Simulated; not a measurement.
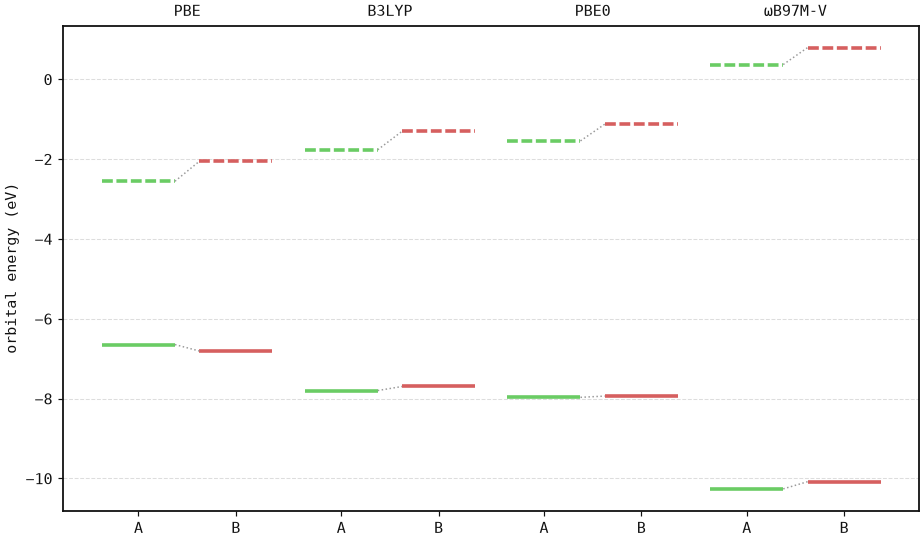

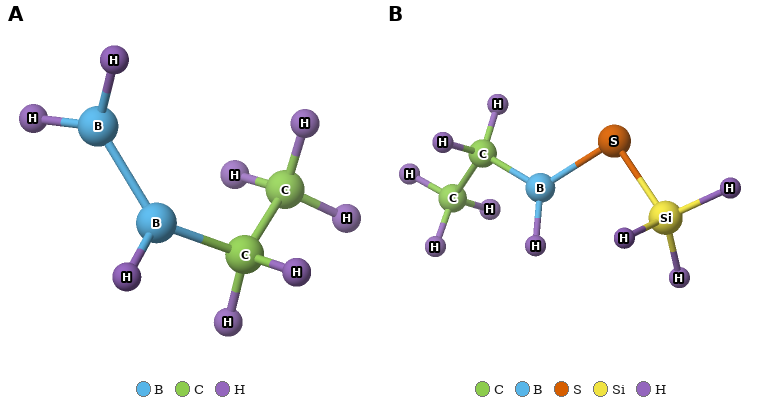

One change: A, C₂H₈B₂ (SMILES BBCC), becomes B, C₂H₉BSSi (SMILES CCBS[SiH3]). BH₂ on B is replaced by SiH₃S (bound through S). HOMO (solid) and LUMO (dashed) computed in def2-TZVPP at PBE0-D4/def2-TZVP geometries, both minima by their frequencies, gas phase. Empty levels above zero depend strongly on the basis.

**What does the change do to HOMO and LUMO?**

PBE: the HOMO falls by 0.16 eV, the LUMO rises by 0.50 eV, and the separation goes from 4.09 to 4.75 eV. B3LYP: the HOMO rises by 0.10 eV, the LUMO rises by 0.46 eV, and the separation goes from 6.03 to 6.39 eV. PBE0: the HOMO rises by 0.03 eV, the LUMO rises by 0.42 eV, and the separation goes from 6.43 to 6.81 eV. ωB97M-V: the HOMO rises by 0.18 eV, the LUMO rises by 0.42 eV, and the separation goes from 10.63 to 10.88 eV.

**Do the functionals agree on the effect?**

Not on every direction; the HOMO shift lies between −0.16 and 0.18 eV and the LUMO shift between 0.42 and 0.50 eV, while the separations themselves differ by up to 6.5 eV between functionals.

Known limits of this run: one conformer of each flexible molecule.
